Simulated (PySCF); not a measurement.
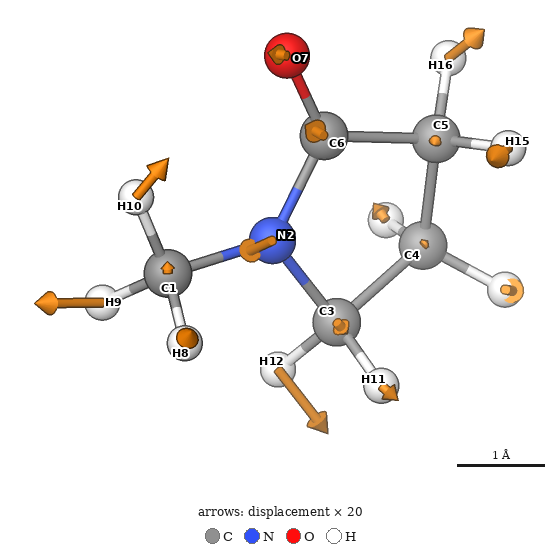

This is a relaxation of C$_{5}$H$_{9}$NO. The starting structure is drawn; orange arrows show the displacements, 20 times their true length. The two geometries are superimposed by the best rigid fit.

Style: ball-and-stick. Shown at a tilt.

The start comes from GFN2-xTB.

Level of theory: PySCF 2.14.0, density-fitted response routines, PBE0-D3(BJ)/def2-SVP geometry optimisation, gas phase. 

> Which element moves most?

Hydrogen: up to 0.052 Å, against 0.038 Å for nitrogen.

> What did the optimiser do to the structure, and how much energy did it gain?

After 3 geometry steps the energy has fallen by 0.032 eV. The largest force component goes from 0.52 to 0.016 eV/Å. The largest moves after the best rigid fit, 0.052 Å, are those of H atoms. Largest moves by element: H 0.052 Å, N 0.038 Å, C 0.021 Å, O 0.015 Å. Near-neighbour distances that change, for instance: C–N 1.350 → 1.368 Å, C–H 1.099 → 1.109 Å.

Run time: the PBE0-D3(BJ)/def2-SVP geometry optimisation behind this (16 atoms in its input) needed 50 s on one thread (processor not recorded).
